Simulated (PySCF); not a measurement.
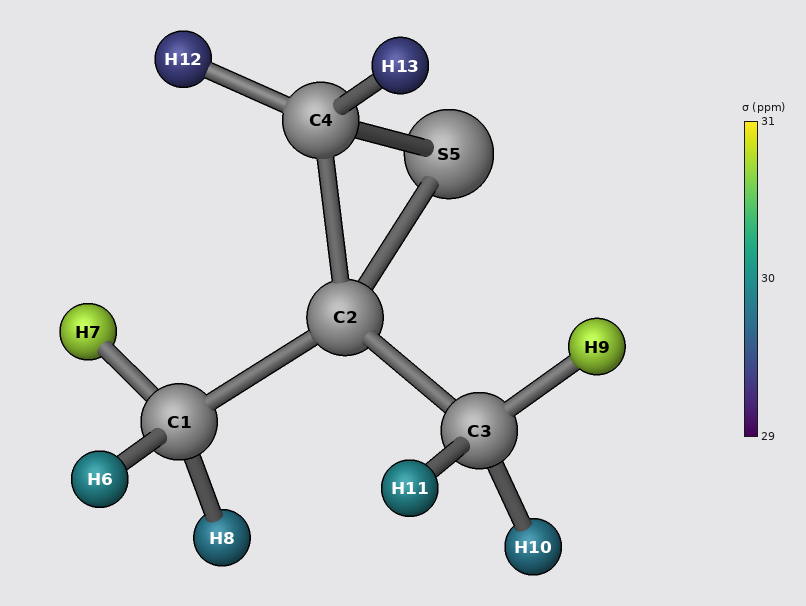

Atoms are coloured by their isotropic NMR shieldings (H only, the others grey). The geometry was computed by an optimisation with PBE0-D3(BJ)/def2-SVP. No frequency run is at hand to confirm it as a minimum. Method: GIAO WP04/pcSseg-2 NMR shielding, non-relativistic, gas phase (PySCF 2.14.0).

Which H atom is the most shielded (lowest chemical shift)?

H7, H9 (30.72 ppm).

Which H atom is the least shielded (highest chemical shift)?

H12, H13 (29.40 ppm).

How wide is the range of H shifts?

1.32 ppm.

List the isotropic NMR shieldings of the H atoms.

```
atom  σ (ppm)
  H6    29.91
  H7    30.72
  H8    29.80
  H9    30.72
 H10    29.80
 H11    29.92
 H12    29.40
 H13    29.40
```

Timing: the WP04/pcSseg-2 NMR shielding run behind this (13 atoms in its input) needed 30 s of wall time on one thread (processor not recorded).
